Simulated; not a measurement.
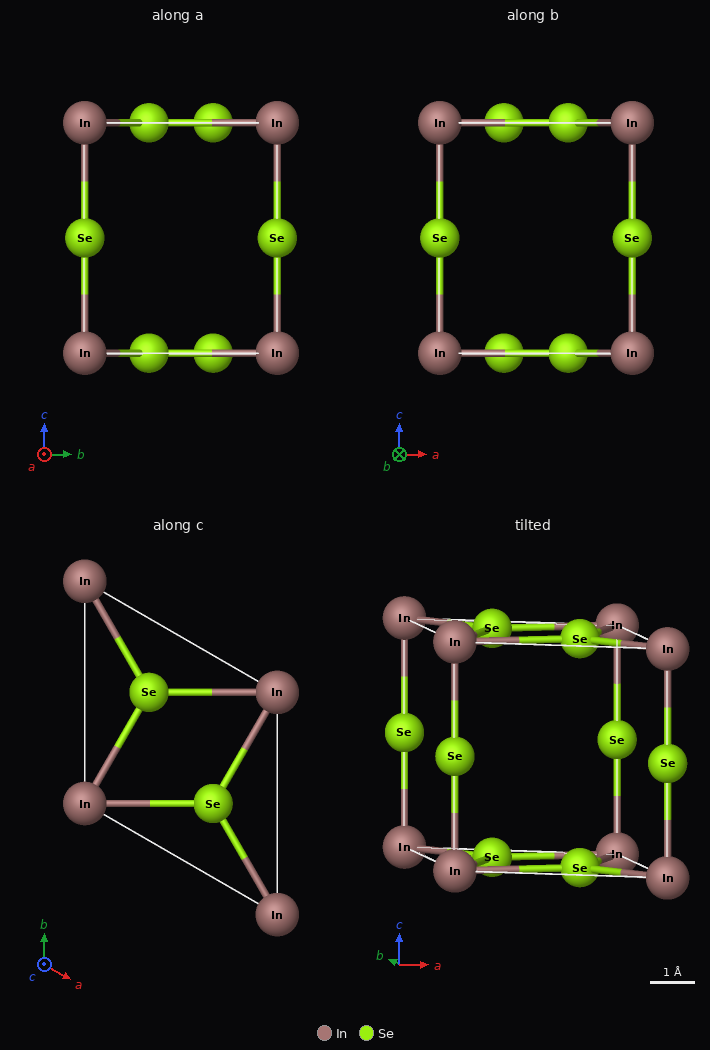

Drawn in the ball-and-stick manner and seen along the a axis, along the b axis, along the c axis and slightly off an axis. The conventional unit cell is outlined; an atom on or near a face, edge or corner is repeated at each equivalent position.

Lattice parameters: a = 5.099 Å, b = 5.099 Å, c = 5.286 Å, α = 90.00°, β = 90.00°, γ = 120.00°.

> Set out the cell and atoms as a table of Wyckoff sites.

Space group P6/mmm (No. 191).
```csv
atom,site,x,y,z
In,1a,0.0000,0.0000,0.0000
Se,1b,0.0000,0.0000,0.5000
Se,2c,0.3333,0.6667,0.0000
```

It goes back to a structure type filled with these elements by a generator (whether the compound takes this form wasn't checked). Earlier steps of the study may have refined or changed the cell and positions. It went into a calculation with the program.

Cost: a run of the PBE single point behind this (8 atoms in its input) needed 35 s of wall time on one thread of Intel Xeon Platinum 8488C (Sapphire Rapids), with a peak memory of 0.77 GiB. The host was shared, so the time is rough. The program was a development build.
